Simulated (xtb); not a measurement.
## CH7BGe: energy and gradient calculation

CH7BGe, computed with GFN-FF (xtb 6.7.1).

The geometry comes from this level: PBE0-D4/def2-TZVP.

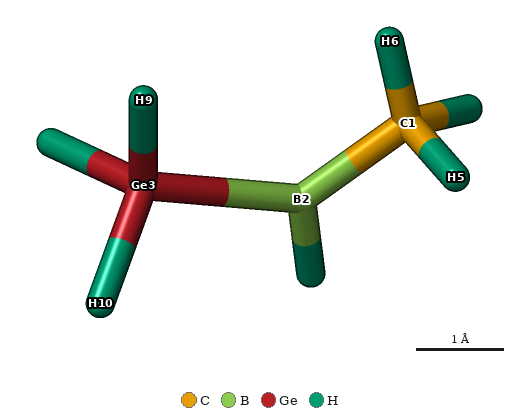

**Figure 1.** The structure as given in the input (stick view, seen at a tilt; atoms are numbered from 1 in the order of the input). Sticks mark near contacts. Bond lengths as drawn: B–C 1.55 Å, B–Ge 2.07 Å, B–H 1.20 Å, C–H 1.09 to 1.11 Å and Ge–H 1.54 Å.

Results in brief:

```tsv
quantity	value
outcome	converged
total energy	−0.986187 hartree
dispersion energy	−0.003579 hartree
largest force	0.947 eV/Å
dipole moment	0.20 D
hardware	1 thread of Intel Xeon (Sapphire Rapids), 128 GiB of memory available, shared host
peak memory	0.068 GiB
```

Input file (start.xyz):
```
10

C     -1.21130000     0.84800000    -0.57970000
B     -0.01390000    -0.12300000    -0.71970000
Ge     1.11130000    -0.78460000     0.88160000
H     -1.97260000     0.74850000    -1.35700000
H     -0.74730000     1.83730000    -0.74960000
H     -1.67710000     0.89870000     0.40580000
H      0.32600000    -0.48170000    -1.81300000
H      0.91840000    -2.30740000     1.04830000
H      0.72920000    -0.12890000     2.22400000
H      2.62050000    -0.55830000     0.66210000
```

Launched with:
```bash
xtb start.xyz -u 0 --grad --gfnff --parallel 1 | tee start.out
```

Output:
```
* xtb version 6.7.1
   ID    Z sym.   atoms
    1    6 C      1
    2    5 B      2
    3   32 Ge     3
    4    1 H      4-10

           -------------------------------------------------
          |                Calculation Setup                |
           -------------------------------------------------

          program call               : xtb start.xyz -u 0 --grad --gfnff --parallel 1
          coordinate file            : start.xyz
          omp threads                :                     1

          ==================== Thresholds ====================
          CN  :   150.00000
          rep :   500.00000
          disp:  2500.00000
          HB1 :   250.00000
          HB2 :   450.00000

          Pauling EN used:
          Z : 1  EN :  2.20
          Z : 5  EN :  2.04
          Z : 6  EN :  2.55
          Z :32  EN :  2.01
          electric field strengths (au): 0.000

           -------------------------------------------------
          |           Force Field Initialization            |
           -------------------------------------------------

          distances ...
          ----------------------------------------
          generating topology and atomic info file ...
          pair mat ...
          computing topology distances matrix with Floyd-Warshall algo ...
          making topology EEQ charges ...
          #fragments for EEQ constrain: 1
          ----------------------------------------
          generating topology and atomic info file ...
          pair mat ...
          computing topology distances matrix with Floyd-Warshall algo ...
          making topology EEQ charges ...
          #fragments for EEQ constrain: 1
          rings ...
          # BATM   42
          # H in HB   4

  atom   neighbors  erfCN metchar sp-hybrid imet pi  qest     coordinates
    1  C       4    3.48   0.00         3    0    0  -0.041   -2.289025    1.602488   -1.095474
    2  B       3    2.73   0.04         2    0    0  -0.136   -0.026267   -0.232436   -1.360036
    3  Ge      4    3.42   0.03         3    0    0   0.147    2.100053   -1.482679    1.665983
    4  H       1    0.97   0.00         0    0    0   0.021   -3.727674    1.414460   -2.564358
    5  H       1    0.97   0.01         0    0    0   0.021   -1.412192    3.471994   -1.416539
    6  H       1    0.97   0.00         0    0    0   0.021   -3.169260    1.698297    0.766851
    7  H       1    0.95   0.02         0    0    0   0.043    0.616051   -0.910281   -3.426073
    8  H       1    0.95   0.01         0    0    0  -0.025    1.735524   -4.360354    1.981000
    9  H       1    0.95   0.01         0    0    0  -0.025    1.377988   -0.243586    4.202751
   10  H       1    0.95   0.01         0    0    0  -0.025    4.952027   -1.055034    1.251188

          #atoms :   10
          #bonds :   9
          #angl  :   15
          #tors  :   12
          #nmol  :   1
          #optfrag :   1
           -------------------------------------------------
          |                   G F N - F F                   |
          |          A general generic force-field          |
          |                  Version 1.0.3                  |
           -------------------------------------------------
          Number of HB bonds (bound hydrogen)     0
          Number of HB bonds (unbound hydrogen)   0
          Number of XB bonds                      0

 E+G (total)                   0 d,  0 h,  0 min,  0.000 sec
 distance/D3 list               ...        0 min,  0.000 sec (  0.926%)
 non bonded repulsion           ...        0 min,  0.000 sec ( 17.503%)
 dCN                            ...        0 min,  0.000 sec (  3.643%)
 EEQ energy and q               ...        0 min,  0.000 sec ( 12.172%)
 D3                             ...        0 min,  0.000 sec ( 12.346%)
 EEQ gradient                   ...        0 min,  0.000 sec (  5.802%)
 bonds                          ...        0 min,  0.000 sec (  8.299%)
 bend and torsion               ...        0 min,  0.000 sec ( 17.643%)
 bonded ATM                     ...        0 min,  0.000 sec (  7.423%)
 HB/XB (incl list setup)        ...        0 min,  0.000 sec (  8.693%)

         :::::::::::::::::::::::::::::::::::::::::::::::::::::
         ::                     SUMMARY                     ::
         :::::::::::::::::::::::::::::::::::::::::::::::::::::
         :: total energy              -0.986187142392 Eh    ::
         :: gradient norm              0.035057220544 Eh/a0 ::
         ::.................................................::
         :: bond energy               -1.023356042576 Eh    ::
         :: angle energy               0.013484204611 Eh    ::
         :: torsion energy             0.000793805361 Eh    ::
         :: repulsion energy           0.034562436262 Eh    ::
         :: electrostat energy        -0.008066733248 Eh    ::
         :: dispersion energy         -0.003578782504 Eh    ::
         :: HB energy                  0.000000000000 Eh    ::
         :: XB energy                  0.000000000000 Eh    ::
         :: bonded atm energy         -0.000026030299 Eh    ::
         :: external energy            0.000000000000 Eh    ::
         :: add. restraining           0.000000000000 Eh    ::
         :: total charge               0.000000000000 e     ::
         :::::::::::::::::::::::::::::::::::::::::::::::::::::

           -------------------------------------------------
          |                Property Printout                |
           -------------------------------------------------

molecular dipole:
                 x           y           z       tot (Debye)
 q only:        0.048      -0.001       0.062       0.200

           -------------------------------------------------
          | TOTAL ENERGY               -0.986187142392 Eh   |
          | GRADIENT NORM               0.035057220544 Eh/α |
           -------------------------------------------------
########################################################################
[WARNING] Runtime exception occurred
-1- gfnff_setup: Could not read topology file.
########################################################################

------------------------------------------------------------------------
------------------------------------------------------------------------
 total:
 *  cpu-time:     0 d,  0 h,  0 min,  0.003 sec
 * ratio c/w:     0.999 speedup
 SCF:
 *  cpu-time:     0 d,  0 h,  0 min,  0.000 sec
 * ratio c/w:     0.996 speedup
```
